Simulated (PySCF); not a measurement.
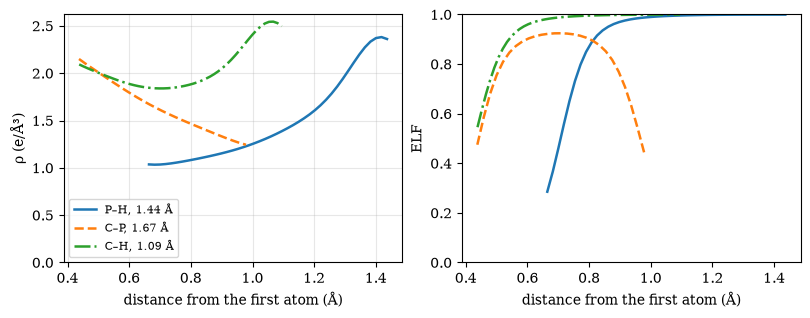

Figure. CH$_{3}$P (CH2PH). Electron density and electron localisation function along straight lines between neighbouring atoms. The curves leave out the atomic cores.

Geometry: PBE0-D3(BJ)/def2-SVP.

The calculation used wB97X-D/def2-SVPD, SCF density, gas phase in PySCF.

```yaml
atoms:
  - { symbol: C, position_ang: [-0.3840, 0.0567, -0.2334] }
  - { symbol: P, position_ang: [1.0390, -0.7580, 0.0614] }
  - { symbol: H, position_ang: [-0.4652, 1.0463, -0.6946] }
  - { symbol: H, position_ang: [-1.3342, -0.4131, 0.0457] }
  - { symbol: H, position_ang: [1.9378, 0.2334, -0.4601] }
```

### Compare the contacts.

P–H (1.44 Å): ρ at the midpoint is about 1 e/Å³; the ELF climbs to about 1 towards the hydrogen, as it does in any bond to H.
C–P (1.67 Å): ρ is about 1.4 e/Å³ halfway; the ELF peaks at about 0.90 between the atoms: localised, covalent bonding.
C–H (1.09 Å): ρ at the midpoint is about 1.9 e/Å³; the ELF climbs to about 1 towards the hydrogen: an ordinary covalent bond to hydrogen.

The TDDFT wB97X-D/def2-SVPD run behind this (5 atoms in its input) needed 2.2 s of wall time on one thread of Arm Neoverse V2, with a peak memory of 0.32 GiB. The host was shared with other jobs.
